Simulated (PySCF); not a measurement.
# NMR shielding calculation of C3H6F2O2Si

The run: NMR shielding calculation of C3H6F2O2Si, SMILES O=C(CC(F)F)O[SiH3]. Method and program: GIAO PBE0/pcSseg-1 NMR shielding, non-relativistic, gas phase (PySCF 2.14.0).

The geometry comes from this level: GFN2-xTB, NEB image 0 of 0 to 8. It belongs to a series of runs on one base structure; here: NEB image 0 of 0 to 8. Figures and captions count atoms from 1; the log counts them from 0 in places.

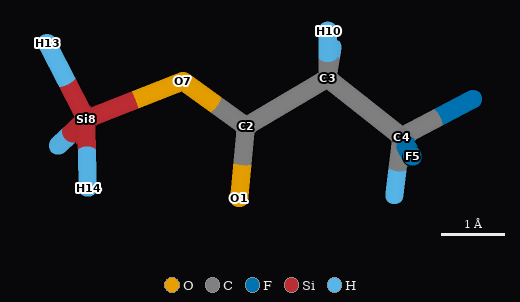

*The structure as given in the input (stick view, seen on its broad side; atoms are numbered from 1 in the order of the input).*

Bond lengths as drawn: C–C 1.52 Å, C–F 1.35 to 1.36 Å, C–H 1.09 to 1.10 Å, C–O 1.20 to 1.31 Å, H–Si 1.45 to 1.46 Å and O–Si 1.68 Å.

Results in brief

| quantity | value |
| --- | --- |
| outcome | converged |
| total energy | −756.940451 hartree |
| HOMO | −8.64 eV |
| LUMO | −0.34 eV |
| dipole moment | 2.97 D |
| isotropic shielding, O | −110.7 to 142.9 ppm |
| isotropic shielding, C | 11.7 to 142.1 ppm |
| isotropic shielding, F | 304.4 to 313.7 ppm |
| isotropic shielding, Si | 386.4 ppm |
| isotropic shielding, H | 24.9 to 28.9 ppm |
| hardware | 1 CPU thread, shared host |
| wall time | 57 s |
| peak memory | 0.77 GiB |

Input
```
{"job": {"kind": "nmr", "xc": "PBE0", "basis": "pcSseg-1", "pop": false}, "charge": 0, "multiplicity": 1}
O      0.332300    -0.659100    -0.910300
C      0.195900    -0.232300     0.203900
C     -1.138600    -0.171900     0.927400
C     -2.284400    -0.039000    -0.063700
F     -2.405400     1.242400    -0.481900
F     -3.465000    -0.353200     0.522900
O      1.191000     0.213700     0.936300
Si     2.769700     0.261900     0.376100
H     -1.270100    -1.100600     1.488100
H     -1.144000     0.663500     1.629300
H     -2.156900    -0.677400    -0.950500
H      3.187700    -1.099700     0.067900
H      3.370200     0.815000     1.580100
H      2.816800     1.136100    -0.787700
```

The first line tells a small driver script what to run in PySCF; the rest is the geometry in Å.

Launch command:
```bash
OMP_NUM_THREADS=1 python <driver script> task.json out
```

The program's output
```
coarse grid: 12952 points
cycle   1  E = -756.6442397542  dE =  1.246e+00  |g| = 1.117e+00  |ddm| = 3.291e+00
cycle   2  E = -756.2688188462  dE =  3.754e-01  |g| = 1.848e+00  |ddm| = 1.848e+00
cycle   3  E = -756.8470008736  dE = -5.782e-01  |g| = 2.738e-01  |ddm| = 1.305e+00
cycle   4  E = -756.8595477511  dE = -1.255e-02  |g| = 9.371e-02  |ddm| = 2.270e-01
cycle   5  E = -756.8609473725  dE = -1.400e-03  |g| = 2.319e-02  |ddm| = 6.340e-02
cycle   6  E = -756.8610602575  dE = -1.129e-04  |g| = 4.420e-03  |ddm| = 1.881e-02
cycle   7  E = -756.8610638966  dE = -3.639e-06  |g| = 1.161e-03  |ddm| = 3.017e-03
final grid: 123408 points
cycle   8  E = -756.9404246384  dE = -2.428e-05  |g| = 1.230e-02  |ddm| = 2.073e-02
cycle   9  E = -756.9403790736  dE =  4.556e-05  |g| = 2.027e-02  |ddm| = 1.940e-02
cycle  10  E = -756.9404501586  dE = -7.108e-05  |g| = 2.196e-03  |ddm| = 1.256e-02
cycle  11  E = -756.9404509960  dE = -8.375e-07  |g| = 4.208e-04  |ddm| = 1.556e-03
cycle  12  E = -756.9404510249  dE = -2.891e-08  |g| = 1.125e-04  |ddm| = 3.297e-04
cycle  13  E = -756.9404510275  dE = -2.535e-09  |g| = 2.155e-05  |ddm| = 9.675e-05
cycle  14  E = -756.9404510275  dE = -8.845e-11  |g| = 6.514e-06  |ddm| = 1.942e-05
```

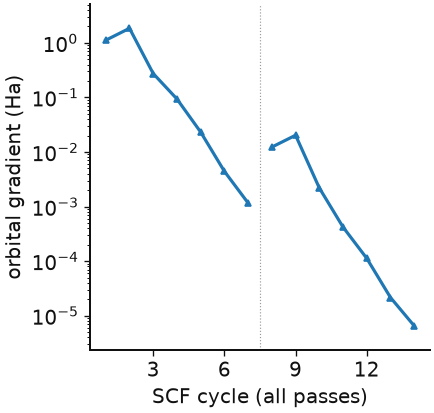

*Convergence of the self-consistent field: orbital gradient against the SCF cycle. The dotted line marks the change from a coarse to the final integration grid.*

The first 7 cycles use a coarse grid, the final grid takes over at cycle 8, and the field converges after 14 cycles in all.

```
converged SCF energy = -756.9404510275

GIAO shielding tensors (ppm)
atom      isotropic    diamagn.    paramagn.     s11        s22        s33       span
  0 O     -110.740     404.047    -514.787   -381.819   -241.183    290.782    672.601
  1 C       11.708     252.387    -240.679    -86.256     44.304     77.076    163.331
  2 C      142.104     251.623    -109.519    124.945    133.034    168.333     43.388
  3 C       64.748     242.567    -177.819     48.743     64.145     81.357     32.614
  4 F      304.424     473.364    -168.940    215.843    330.615    366.815    150.972
  5 F      313.671     467.274    -153.603    198.619    332.325    410.070    211.451
  6 O      142.887     399.924    -257.037     -1.765    214.027    216.399    218.164
  7 Si     386.403     879.943    -493.540    356.654    361.947    440.609     83.955
  8 H       28.863      29.084      -0.221     25.346     28.932     32.311      6.964
  9 H       28.697      30.117      -1.419     25.115     29.697     31.280      6.165
 10 H       24.934      28.587      -3.652     22.412     25.017     27.374      4.962
 11 H       26.696      29.088      -2.392     23.440     25.179     31.468      8.028
 12 H       27.107      29.047      -1.940     23.547     25.921     31.853      8.305
 13 H       26.701      29.500      -2.799     23.352     25.376     31.374      8.022
```

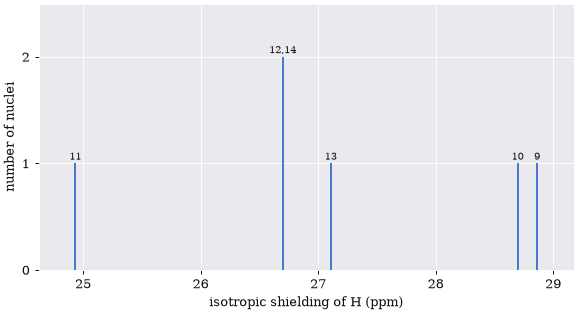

*Isotropic shieldings of the hydrogen nuclei in this fixed geometry, labelled by atom number; shielding grows to the right, so chemical shift grows to the left.*

The least shielded is H11 (24.9 ppm), the most shielded H9 (28.9 ppm).

Hardware used: one thread of Intel Xeon at 2.5 GHz. The machine was shared with other jobs.
